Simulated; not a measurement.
# K2BRu2: from a guess to a relaxed structure

Aim: relax a trial structure of K2BRu2 and see where it ends.

Computed with an electronic-structure code (DFT PBE, scalar-relativistic, plane waves, PAW, unless a step's input says otherwise).

**1. Starting point**

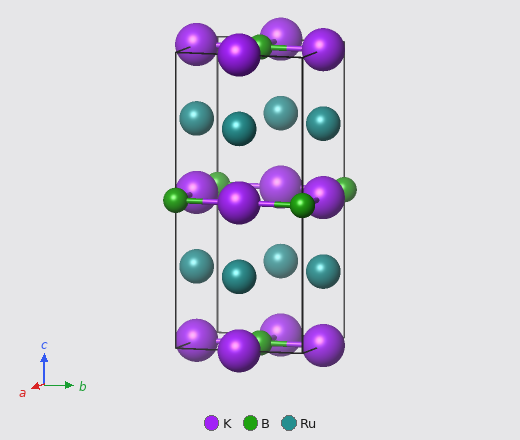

Start, viewed slightly off an axis; potassium purple, boron green, ruthenium teal. Atoms on the faces are drawn again on the opposite ones. The cell drawn here is the conventional one.

Coordinates:

```
K B Ru
1.0
    -2.31090    2.31090    5.16917
     2.31090   -2.31090    5.16917
     2.31090    2.31090   -5.16917
K B Ru
2 1 2
Direct
  0.50000 0.00000 0.50000
  0.00000 0.50000 0.50000
  0.50000 0.50000 0.00000
  0.75000 0.25000 0.50000
  0.25000 0.75000 0.50000
```

The cell is invented: random cell by space group and Wyckoff sites (I4/mmm, No. 139). Its size is a rough estimate.

**2. A first look at the guess**

Input file input.yaml:

```yaml
crystal:
  lattice:
    - [-2.3108991, 2.3108991, 5.16917184]
    - [2.3108991, -2.3108991, 5.16917184]
    - [2.3108991, 2.3108991, -5.16917184]
  atoms:
    - { symbol: K, position: [0.5, 0.0, 0.5] }
    - { symbol: K, position: [0.0, 0.5, 0.5] }
    - { symbol: B, position: [0.5, 0.5, 0.0] }
    - { symbol: Ru, position: [0.75, 0.25, 0.5] }
    - { symbol: Ru, position: [0.25, 0.75, 0.5] }
basis:
  ecutwfc: 420
kpoints:
  mp_grid: { grid: [6, 6, 6] }
hamiltonian:
  xc: pbe
scf:
  occupations: { method: gaussian, width: 0.1 }
  lower_state_search: "off"
output:
  forces: true
  stress: true
  eigenvalues: true
```

Run with:

```sh
> dft run input.yaml --threads 1 --pin off --max-ram 2560MiB --backend cpu --events-out ev --progress --plain --runs-dir out
```

Log, cut to the lines that bear on the results:

```text
Warning: RAYON_NUM_THREADS=1 ignored (pool sized by the plan → 1); use --threads N
[...]
Pseudopotentials: kind: paw
Pseudopotential: K, paw, valence charge 9, recommended cutoff 420 eV (normal), K.paw
Pseudopotential: B, paw, valence charge 3, recommended cutoff 420 eV (normal), B.paw
Pseudopotential: Ru, paw, valence charge 16, recommended cutoff 420 eV (normal), Ru.paw
Functional definition: PBE
[...]
Crystal: 5 atoms, lattice volume = 110.419 Å³
Basis set: ecut = 420 eV, 2169 PW (Γ), exchange–correlation on 90×90×90 points (8 copies of the dense FFT grid, shifted against one another)
Bands: 32, of which v1, the nominal top of the filled ones, is band 27 counted from 1 (26 counted from 0)
Symmetry: 16 space group operations
[...]
SCF converged after 8 iterations
Free energy (F): -14973.254417 eV
[...]
E sigma→0 (E₀):  -14973.220154 eV
Entropy (-TS):   -0.068527 eV (-13.705 meV/atom)
Fermi energy:    8.588481 eV
[...]
--- Forces (eV/Å), atoms counted from 1 ---
  atom   1  K      0.00000000     0.00000000     0.00000000
  atom   2  K      0.00000000     0.00000000     0.00000000
  atom   3  B     -0.00000000     0.00000000     0.00000000
  atom   4  Ru     0.00000000     0.00000000     0.00000000
  atom   5  Ru    -0.00000000     0.00000000     0.00000000
[...]
--- Stress (GPa, compression-positive) ---
        2.439974       0.000000      -0.000000
        0.000000       2.439974      -0.000000
        0.000000       0.000000       5.177654
  P = ⅓ Tr σ = 3.3525 GPa (33.525 kbar)
--- Band table (eV; the first three rows and the last of 30) ---
[...]
```

Run time: 9.8 s. Hardware: 1 thread of Arm Neoverse N1, shared host; peak memory 0.43 GiB.

The probe gives pressure 3.4 GPa, largest force 0.00 eV/Å, gap on this mesh none (metal). A cheap, loose relaxation comes first.

**3. A loose first relaxation**

Edit input.yaml of step 2 so:

```diff
@@ -24 +24,6 @@
   eigenvalues: true
+relax:
+  adjacent_minimum: "off"
+  f_tol: 0.04
+  max_steps: 70
+  cell: { stress_tol: 0.4 }
```

Run with:

```sh
> dft run input.yaml --threads 1 --pin off --max-ram 2560MiB --backend cpu --events-out ev --progress --plain --runs-dir out
```

Log:

```text
Warning: RAYON_NUM_THREADS=1 ignored (pool sized by the plan → 1); use --threads N
Engine: dft, aarch64-unknown-linux-gnu
[... 5 set-up lines as earlier in the session ...]
  parameter kappa = 0.804
  parameter beta = 0.06672455060314922
  exchange = pbe_x(kappa = kappa, mu = beta*pi^2/3)
  correlation = pbe_c(beta = beta)
Crystal: 5 atoms, lattice volume = 110.419 Å³
Basis set: ecut = 420 eV, 2169 PW (Γ), exchange–correlation on 90×90×90 points (8 copies of the dense FFT grid, shifted against one another)
Bands: 32, of which v1, the nominal top of the filled ones, is band 27 counted from 1 (26 counted from 0)
[... 1 set-up line as earlier in the session ...]
Space group: I4/mmm (ITA 139), of the structure as read, at distance tolerance 4.8e-5 Å
k-points: 30 of 216
Non-local potential: K, projectors of the file, l = 0: 3, l = 1: 2, l = 2: 2
Non-local potential: B, projectors of the file, l = 0: 2, l = 1: 2, l = 2: 1
Non-local potential: Ru, projectors of the file, l = 0: 3, l = 1: 2, l = 2: 2, l = 3: 1
PAW form: soft (Blöchl's): semilocal exchange-correlation on the pseudo side does not see the compensation charge
PAW one-centre angular grid: K, 110 points (default); XC on 64 Gauss nodes
PAW one-centre angular grid: B, 110 points (default); XC on 64 Gauss nodes
PAW one-centre angular grid: Ru, 590 points (default); XC on 64 Gauss nodes
Initial density: superposition of atomic densities (neutral atoms: chi_scale 0, normalization atom), corrected by the library's trained network
Initial wavefunctions: pseudopotential atomic-orbital guess
Functional: x = pbe(κ = 0.804, μ = 0.2195149727645171), c = pbe(β = 0.06672455060314922)
SCF iter   1: F=—  HF=-14973.265255 eV  |F-HF|=—  |Δ(HF+E_count)|=         —  Δρ=6.06e-3  dr2=6.39e-2  ethr=1.77e-3  ⟨swp⟩=5.7  Hψ=3829  notcnv=0
preconditioner: auto → LDOS  [metal: Δε(μ)=0.021 eV  Ē_g=7.137 eV  σ=0.100 eV  W_gap=0.12  n_scr=30 (ndim 8)  ℏωp=20.3 eV  f_vac=0.026  D(μ)=13.28/eV (n_scr^D=202)  β→1.0]
SCF iter   2: F=—  HF=-14973.261928 eV  |F-HF|=—  |Δ(HF+E_count)|=   3.33e-3  Δρ=8.94e-3  dr2=5.38e-2  ethr=1.21e-4  ⟨swp⟩=2.8  Hψ=1880  notcnv=0  defer=2
SCF iter   3: F=—  HF=-14973.255989 eV  |F-HF|=—  |Δ(HF+E_count)|=   5.94e-3  Δρ=3.67e-3  dr2=1.18e-2  ethr=1.02e-4  ⟨swp⟩=1.5  Hψ=1343  notcnv=0  defer=2
SCF iter   4: F=—  HF=-14973.254337 eV  |F-HF|=—  |Δ(HF+E_count)|=   1.65e-3  Δρ=6.52e-4  dr2=5.66e-4  ethr=2.22e-5  ⟨swp⟩=1.0  Hψ=950  notcnv=0  defer=2
SCF iter   5: F=—  HF=-14973.254303 eV  |F-HF|=—  |Δ(HF+E_count)|=   3.40e-5  Δρ=2.82e-4  dr2=1.21e-4  ethr=1.07e-6  ⟨swp⟩=2.2  Hψ=1293  notcnv=0  defer=2
SCF iter   6: F=—  HF=-14973.254297 eV  |F-HF|=—  |Δ(HF+E_count)|=   5.55e-6  Δρ=1.02e-4  dr2=1.20e-5  ethr=2.28e-7  ⟨swp⟩=2.2  Hψ=1287  notcnv=0  defer=2
SCF iter   7: F=—  HF=-14973.254417 eV  |F-HF|=—  |Δ(HF+E_count)|=   1.20e-4  Δρ=1.81e-5  dr2=3.60e-7  ethr=2.26e-8  ⟨swp⟩=2.2  Hψ=1555  notcnv=0  defer=2
SCF iter   8: F=-14973.254417 eV  HF=-14973.254417 eV  |F-HF|=3.09e-8  |Δ(HF+E_count)|=   1.70e-8  Δρ=6.07e-6  dr2=4.90e-8  ethr=1.89e-10  ⟨swp⟩=6.3  Hψ=3858  notcnv=0
SCF 1 converged in 8 iterations: F = -14973.254417 eV  dr2 = 4.90e-8
relax step   1: F+E_penalty+E_count = -14973.25441703 eV  Δ(F+E_penalty+E_count) = +0.000e0 eV  max|allowed force component| = 5.551e-18 eV/Å  Δτ_max = 0.0000 Å  P = +3.353 GPa  Ω = 110.419 Å³  (8 SCF iters, dr2 threshold 1.00e-7 eV, accepted)
Crystal: 5 atoms, lattice volume = 118.180 Å³
Basis set: ecut = 420 eV, 2305 PW (Γ), exchange–correlation on 90×90×90 points (8 copies of the dense FFT grid, shifted against one another)
Initial density: handed on by an earlier stage of this run
Initial wavefunctions: those handed on with the density
iter 1 solved again at ethr=2.10e-3 eV; its pass at ethr=3.10e-3 eV (dr2=1.11e0 eV) is discarded
SCF iter   1: F=—  HF=-14973.452865 eV  |F-HF|=—  |Δ(HF+E_count)|=         —  Δρ=1.85e-2  dr2=1.13e0  ethr=2.10e-3  ⟨swp⟩=1.0  Hψ=4445  notcnv=0
preconditioner: auto → LDOS  [metal: Δε(μ)=0.003 eV  Ē_g=6.958 eV  σ=0.100 eV  W_gap=0.02  n_scr=32 (ndim 8)  ℏωp=19.6 eV  f_vac=0.037  D(μ)=15.25/eV (n_scr^D=220)  β→1.0]
SCF iter   2: F=—  HF=-14973.378022 eV  |F-HF|=—  |Δ(HF+E_count)|=   7.48e-2  Δρ=8.08e-3  dr2=3.89e-2  ethr=2.10e-3  ⟨swp⟩=2.0  Hψ=1039  notcnv=0
SCF iter   3: F=—  HF=-14973.379482 eV  |F-HF|=—  |Δ(HF+E_count)|=   1.46e-3  Δρ=6.36e-3  dr2=2.29e-2  ethr=7.35e-5  ⟨swp⟩=2.0  Hψ=1978  notcnv=0
SCF iter   4: F=—  HF=-14973.376063 eV  |F-HF|=—  |Δ(HF+E_count)|=   3.42e-3  Δρ=9.87e-4  dr2=1.47e-3  ethr=4.32e-5  ⟨swp⟩=1.0  Hψ=952  notcnv=0
SCF iter   5: F=—  HF=-14973.376236 eV  |F-HF|=—  |Δ(HF+E_count)|=   1.73e-4  Δρ=2.16e-4  dr2=4.89e-5  ethr=2.78e-6  ⟨swp⟩=1.0  Hψ=952  notcnv=0
SCF iter   6: F=—  HF=-14973.376386 eV  |F-HF|=—  |Δ(HF+E_count)|=   1.50e-4  Δρ=6.54e-5  dr2=6.45e-6  ethr=9.23e-8  ⟨swp⟩=2.0  Hψ=1383  notcnv=0
SCF iter   7: F=-14973.376386 eV  HF=-14973.376386 eV  |F-HF|=1.86e-7  |Δ(HF+E_count)|=   4.19e-7  Δρ=1.43e-5  dr2=3.22e-7  ethr=9.43e-10  ⟨swp⟩=4.0  Hψ=4112  notcnv=0
SCF 2 converged in 7 iterations: F = -14973.376386 eV  dr2 = 3.22e-7
relax step   2: F+E_penalty+E_count = -14973.37638615 eV  Δ(F+E_penalty+E_count) = -1.220e-1 eV  max|allowed force component| = 1.041e-17 eV/Å  Δτ_max = 0.0000 Å  P = +1.496 GPa  Ω = 118.180 Å³  energy of the carried Pulay correction = -1.320e-3 eV  (7 SCF iters, dr2 threshold 5.00e-7 eV, accepted)
Crystal: 5 atoms, lattice volume = 125.761 Å³
Basis set: ecut = 420 eV, 2459 PW (Γ), exchange–correlation on 90×90×90 points (8 copies of the dense FFT grid, shifted against one another)
iter 1 solved again at ethr=5.33e-4 eV; its pass at ethr=3.10e-3 eV (dr2=2.82e-1 eV) is discarded
SCF iter   1: F=—  HF=-14973.482842 eV  |F-HF|=—  |Δ(HF+E_count)|=         —  Δρ=1.30e-2  dr2=2.93e-1  ethr=5.33e-4  ⟨swp⟩=1.0  Hψ=4614  notcnv=0
preconditioner: auto → LDOS  [metal: Δε(μ)=0.006 eV  Ē_g=6.817 eV  σ=0.100 eV  W_gap=0.03  n_scr=32 (ndim 8)  ℏωp=19.0 eV  f_vac=0.040  D(μ)=17.60/eV (n_scr^D=268)  β→1.0]
SCF iter   2: F=—  HF=-14973.471413 eV  |F-HF|=—  |Δ(HF+E_count)|=   1.14e-2  Δρ=9.20e-3  dr2=5.26e-2  ethr=5.33e-4  ⟨swp⟩=1.5  Hψ=999  notcnv=0
SCF iter   3: F=—  HF=-14973.472217 eV  |F-HF|=—  |Δ(HF+E_count)|=   8.04e-4  Δρ=8.61e-3  dr2=4.56e-2  ethr=9.93e-5  ⟨swp⟩=2.5  Hψ=1719  notcnv=0
SCF iter   4: F=—  HF=-14973.465474 eV  |F-HF|=—  |Δ(HF+E_count)|=   6.74e-3  Δρ=2.39e-3  dr2=4.39e-3  ethr=8.61e-5  ⟨swp⟩=1.0  Hψ=1168  notcnv=0
SCF iter   5: F=—  HF=-14973.464955 eV  |F-HF|=—  |Δ(HF+E_count)|=   5.19e-4  Δρ=4.26e-4  dr2=1.43e-4  ethr=8.28e-6  ⟨swp⟩=1.0  Hψ=963  notcnv=0
SCF iter   6: F=—  HF=-14973.465093 eV  |F-HF|=—  |Δ(HF+E_count)|=   1.39e-4  Δρ=9.61e-5  dr2=1.09e-5  ethr=2.70e-7  ⟨swp⟩=2.6  Hψ=1374  notcnv=0
SCF iter   7: F=—  HF=-14973.465093 eV  |F-HF|=—  |Δ(HF+E_count)|=   5.94e-7  Δρ=2.40e-5  dr2=5.31e-7  ethr=2.05e-8  ⟨swp⟩=2.0  Hψ=1303  notcnv=0
SCF iter   8: F=-14973.465093 eV  HF=-14973.465093 eV  |F-HF|=4.89e-9  |Δ(HF+E_count)|=   7.38e-8  Δρ=6.42e-6  dr2=3.09e-8  ethr=9.43e-10  ⟨swp⟩=5.2  Hψ=3352  notcnv=0
SCF 3 converged in 8 iterations: F = -14973.465093 eV  dr2 = 3.09e-8
relax step   3: F+E_penalty+E_count = -14973.46509268 eV  Δ(F+E_penalty+E_count) = -8.871e-2 eV  max|allowed force component| = 1.648e-18 eV/Å  Δτ_max = 0.0000 Å  P = +0.176 GPa  Ω = 125.761 Å³  energy of the carried Pulay correction = -2.435e-3 eV  (8 SCF iters, dr2 threshold 5.00e-7 eV, accepted)
[... 13 lines left out ...]
relax step   4: F+E_penalty+E_count = -14973.51719738 eV  Δ(F+E_penalty+E_count) = -5.210e-2 eV  max|allowed force component| = 6.592e-18 eV/Å  Δτ_max = 0.0000 Å  P = -0.377 GPa  Ω = 127.849 Å³  energy of the carried Pulay correction = -2.577e-3 eV  (8 SCF iters, dr2 threshold 5.00e-7 eV, accepted)
[... 12 lines left out ...]
relax step   5: F+E_penalty+E_count = -14973.52378718 eV  Δ(F+E_penalty+E_count) = -6.590e-3 eV  max|allowed force component| = 1.388e-18 eV/Å  Δτ_max = 0.0000 Å  P = -0.264 GPa  Ω = 126.131 Å³  energy of the carried Pulay correction = -2.235e-3 eV  (8 SCF iters, dr2 threshold 5.00e-7 eV, accepted)
[... 11 lines left out ...]
relax step   6: F+E_penalty+E_count = -14973.52550241 eV  Δ(F+E_penalty+E_count) = -1.715e-3 eV  max|allowed force component| = 2.602e-19 eV/Å  Δτ_max = 0.0000 Å  P = +0.051 GPa  Ω = 124.545 Å³  energy of the carried Pulay correction = -2.008e-3 eV  (6 SCF iters, dr2 threshold 5.00e-7 eV, accepted)
[... 12 lines left out ...]
relax step   7: F+E_penalty+E_count = -14973.53945394 eV  Δ(F+E_penalty+E_count) = -1.395e-2 eV  max|allowed force component| = 3.643e-18 eV/Å  Δτ_max = 0.0000 Å  P = +0.260 GPa  Ω = 124.545 Å³  stress off target by 6.49e-1 GPa  SCF on the basis re-selected at this cell (its energy is not comparable with the rows above)  (7 SCF iters)
[... 12 lines left out ...]
relax step   8: F+E_penalty+E_count = -14973.54220906 eV  Δ(F+E_penalty+E_count) = -2.755e-3 eV  max|allowed force component| = 3.209e-18 eV/Å  Δτ_max = 0.0000 Å  P = +0.066 GPa  Ω = 125.640 Å³  energy of the carried Pulay correction = -1.532e-4 eV  (6 SCF iters, dr2 threshold 5.00e-7 eV, accepted)
Basis set: ecut = 420 eV, 2443 PW (Γ), exchange–correlation on 96×96×96 points (8 copies of the dense FFT grid, shifted against one another)
iter 1 solved again at ethr=6.13e-6 eV; its pass at ethr=3.10e-3 eV (dr2=3.25e-3 eV) is discarded
SCF iter   1: F=—  HF=-14973.542468 eV  |F-HF|=—  |Δ(HF+E_count)|=         —  Δρ=2.09e-5  dr2=3.83e-7  ethr=6.13e-6  ⟨swp⟩=2.4  Hψ=5634  notcnv=0
eigensolver tolerance schedule: the retry pair's looser diagonalisation over-reported the residual by 8480.67 of it (diagonalisation noise at an unbounded share of the residual, at the tolerance the schedule requests for it); recorded, not acted on — ethr = c·dr2/N_el stays at c = 1.0e-1
preconditioner: auto → LDOS  [metal: Δε(μ)=0.007 eV  Ē_g=6.888 eV  σ=0.100 eV  W_gap=0.04  n_scr=32 (ndim 8)  ℏωp=19.0 eV  f_vac=0.033  D(μ)=16.37/eV (n_scr^D=244)  β→1.0]
SCF iter   2: F=—  HF=-14973.542351 eV  |F-HF|=—  |Δ(HF+E_count)|=   1.16e-4  Δρ=1.44e-5  dr2=1.33e-7  ethr=7.22e-10  ⟨swp⟩=3.1  Hψ=2230  notcnv=0
SCF iter   3: F=—  HF=-14973.542351 eV  |F-HF|=—  |Δ(HF+E_count)|=   5.61e-9  Δρ=1.64e-5  dr2=1.66e-7  ethr=2.51e-10  ⟨swp⟩=2.1  Hψ=1566  notcnv=0
SCF iter   4: F=—  HF=-14973.542351 eV  |F-HF|=—  |Δ(HF+E_count)|=   1.86e-8  Δρ=3.55e-6  dr2=1.84e-8  ethr=2.51e-10  ⟨swp⟩=1.0  Hψ=960  notcnv=0
SCF iter   5: F=-14973.542351 eV  HF=-14973.542351 eV  |F-HF|=9.04e-10  |Δ(HF+E_count)|=   2.38e-9  Δρ=1.17e-6  dr2=2.79e-9  ethr=6.04e-12  ⟨swp⟩=3.4  Hψ=3330  notcnv=0
SCF 9 converged in 5 iterations: F = -14973.542351 eV  dr2 = 2.79e-9
relax step   9: F+E_penalty+E_count = -14973.54235133 eV  Δ(F+E_penalty+E_count) = -1.423e-4 eV  max|allowed force component| = 1.952e-19 eV/Å  Δτ_max = 0.0000 Å  P = +0.064 GPa  Ω = 125.640 Å³  stress off target by 1.42e-1 GPa  SCF on the basis re-selected at this cell (its energy is not comparable with the rows above)  (5 SCF iters)
basis re-selected at this cell: Δ(F+E_penalty+E_count) = -1.423e-4 eV, ΔP = -0.002 GPa vs the last step (what re-selecting the basis moved, of the pressure what is left beyond the Pulay correction that the steps carried, after the strain that the cell walked since its last selection, with what the two solves' SCF thresholds leave and, on support functions, any second-order correction that the steps lacked; it is no measure of the basis error at this ecutwfc). The dense FFT grid was sized anew with the basis: this SCF ran on 48×48×48 points, the steps before it on 45×45×45, so part of this shift can come from that change (see relax.cell in the input reference). This SCF's stress stands 1.42e-1 GPa from its target on what of the cell is left free (relax.cell.stress_tol is 4.00e-1 GPa) and its largest allowed force component is 1.95e-19 eV/Å (relax.f_tol is 4.00e-2 eV/Å): within both
SCF converged after 5 iterations
Free energy (F): -14973.542351 eV
Harris-Foulkes:  -14973.542351 eV  (|F-HF|=9.04e-10)
Internal energy: -14973.460524 eV  (E = F + TS)
E sigma→0 (E₀):  -14973.501438 eV
Entropy (-TS):   -0.081827 eV (-16.365 meV/atom)
Fermi energy:    7.172882 eV
--- Per-component energies (eV) ---
  E_band       = -724.113051
  E_kinetic    = 1575.089367
  E_local      = -5682.561681  (includes V_loc(G=0)·N_el)
  E_nonlocal   = 742.396199
  E_hartree    = 1991.193349
  E_xc         = -671.348550
  E_vxc        = -829.714149  (∫ρ·V_xc dr)
  E_paw        = -8568.989556  (= ΣΔE_a)
  E_vpaw       = -511.712227  (= ΣTr[D̂ρ^β])
  E_aug_tail   = -0.000370  (compensation charges beyond the density's cutoff)
  E_ewald      = -4359.239281
  E_smearing   = -0.081827  (= −TS)
  E_closure    = 0.000000  (closes the sum)
  Σ components = -14973.542351   (vs F -14973.542351, Δ=0.00e0)
--- Forces (eV/Å), atoms counted from 1 ---
  atom   1  K      0.00000000     0.00000000     0.00000000
  atom   2  K      0.00000000    -0.00000000     0.00000000
  atom   3  B     -0.00000000     0.00000000     0.00000000
  atom   4  Ru     0.00000000     0.00000000     0.00000000
  atom   5  Ru     0.00000000     0.00000000     0.00000000
  max |Σ_I F_I| component: 6.51e-19 eV/Å
--- Stress (GPa, compression-positive) ---
        0.024821      -0.000000       0.000000
       -0.000000       0.024821      -0.000000
        0.000000      -0.000000       0.142294
  P = ⅓ Tr σ = 0.0640 GPa (0.640 kbar)
--- Band table (eV; the first three rows and the last of 30) ---
  k-point 0: bands = ["-64.4206", "-64.4124", "-34.5476", "-34.5476", "-34.4860", "-34.4860", "-34.2514", "-34.2396", "-23.4403", "-23.1881", "-7.6502", "-7.6502", "-6.8967", "-6.6559", "-6.6559", "-6.6486", "1.0073", "4.5991", "5.4506", "5.5515", "6.1516", "6.3147", "6.3147", "7.2309", "7.2309", "7.3308", "7.3640", "7.6509", "8.2309", "9.5042", "9.6898", "9.6898"]
  k-point 1: bands = ["-64.4196", "-64.4134", "-34.5492", "-34.5310", "-34.5031", "-34.4847", "-34.2499", "-34.2411", "-23.4090", "-23.2191", "-7.7697", "-7.4055", "-6.9283", "-6.8563", "-6.6820", "-6.6173", "1.5569", "5.0049", "5.6301", "5.7960", "6.1850", "6.2976", "6.4181", "6.5051", "7.2164", "7.2613", "7.4603", "7.5072", "7.7606", "8.7031", "8.8587", "9.8408"]
  k-point 2: bands = ["-64.4175", "-64.4155", "-34.5523", "-34.5369", "-34.4976", "-34.4821", "-34.2468", "-34.2441", "-23.3455", "-23.2803", "-8.0733", "-7.3314", "-6.8859", "-6.7737", "-6.7478", "-6.5293", "2.8273", "5.4767", "5.5126", "6.0510", "6.1875", "6.3108", "6.4235", "6.7221", "7.0794", "7.1123", "7.2203", "7.3230", "7.3602", "7.3902", "7.4999", "9.7656"]
  k-point 29: bands = ["-64.4206", "-64.4124", "-34.5476", "-34.5476", "-34.4860", "-34.4860", "-34.2517", "-34.2394", "-23.4373", "-23.1908", "-7.6485", "-7.6485", "-6.9521", "-6.6570", "-6.6570", "-6.6037", "1.0901", "4.3821", "5.5381", "5.5620", "6.1565", "6.1565", "6.6279", "6.7731", "7.2897", "7.2897", "7.6515", "7.9555", "8.2307", "9.0601", "9.4038", "9.4038"]
--- Relaxed structure (7 steps of the walk, 7 accepted, 2 SCFs on fresh bases) ---
  F+E_penalty+E_count = -14973.54235133 eV   max|allowed force component| = 1.952e-19 eV/Å   (the final SCF, on the basis selected at the relaxed cell)
  cell:  # Å, volume = 125.6398 Å³
    - [-2.3071599929853437, 2.3071599929853437, 5.90081268675684]
    - [2.3071599929853437, -2.3071599929853437, 5.90081268675684]
    - [2.3071599929853437, 2.3071599929853437, -5.90081268675684]
  atoms:
    - { symbol: K, position: [0.5, 5.329604519797992e-35, 0.5] }
    - { symbol: K, position: [-2.5865002460870827e-35, 0.5, 0.5] }
    - { symbol: B, position: [0.5, 0.5, 5.1913129240870194e-34] }
    - { symbol: Ru, position: [0.75, 0.25000000000000006, 0.5] }
    - { symbol: Ru, position: [0.25000000000000006, 0.75, 0.5] }
```

It took 98 s on 1 thread of Arm Neoverse N1, shared host; peak memory 0.47 GiB.

Relaxation path:

| step | energy from step 1 (eV/cell) | largest force component (eV/Å) | pressure (GPa) | volume (Å³) |
| --- | --- | --- | --- | --- |
| 1 | 0.0000 | 0.0000 | 3.35 | 110.42 |
| 2 | -0.1220 | 0.0000 | 1.50 | 118.18 |
| 3 | -0.2107 | 0.0000 | 0.18 | 125.76 |
| 4 | -0.2628 | 0.0000 | -0.38 | 127.85 |
| 5 | -0.2694 | 0.0000 | -0.26 | 126.13 |
| 6 | -0.2711 | 0.0000 | 0.05 | 124.55 |
| 7 | -0.2850 | 0.0000 | 0.26 | 124.55 |
| 8 | -0.2878 | 0.0000 | 0.07 | 125.64 |
| 9 | -0.2879 | 0.0000 | 0.06 | 125.64 |

Step 1 is the start. Steps 7, 9 each repeat the geometry before them on a plane-wave basis chosen anew, so the energy can jump there without any move.

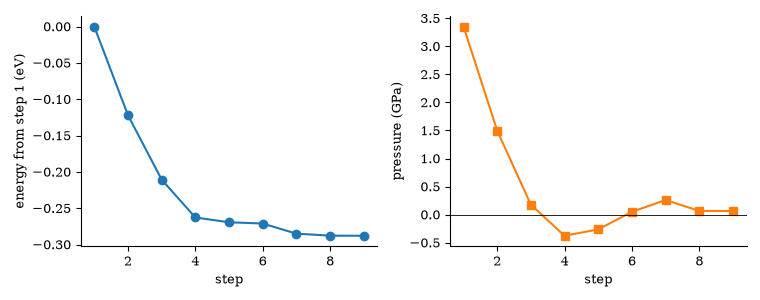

Energy and pressure along the relaxation.

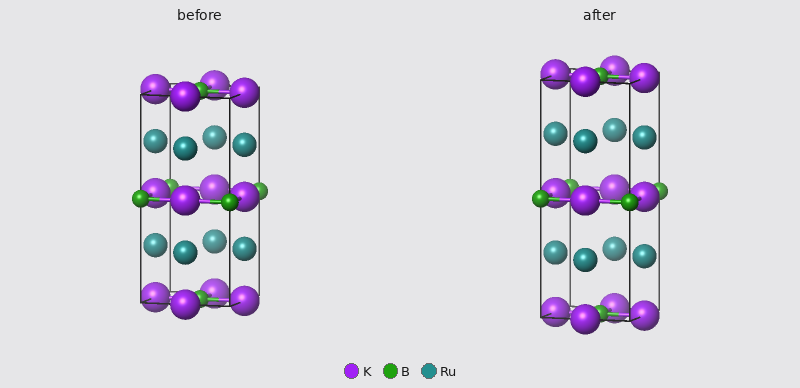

Before and after, at one scale.

Lengths and angles in the start's conventional setting:

|  | before | after | change |
| --- | --- | --- | --- |
| a (Å) | 4.622 | 4.614 | -0.2 % |
| b (Å) | 4.622 | 4.614 | -0.2 % |
| c (Å) | 10.338 | 11.802 | +14.2 % |
| volume (Å³/atom) | 22.08 | 25.13 | +13.8 % |
| shortest distance (Å) | 2.311 | 2.307 | -0.2 % |
| space group (0.01 Å) | I4/mmm | I4/mmm | same |

The run keeps the 16 symmetry operations of the start, so it could not have lowered the symmetry.

(Continued in part 2 of 3.)
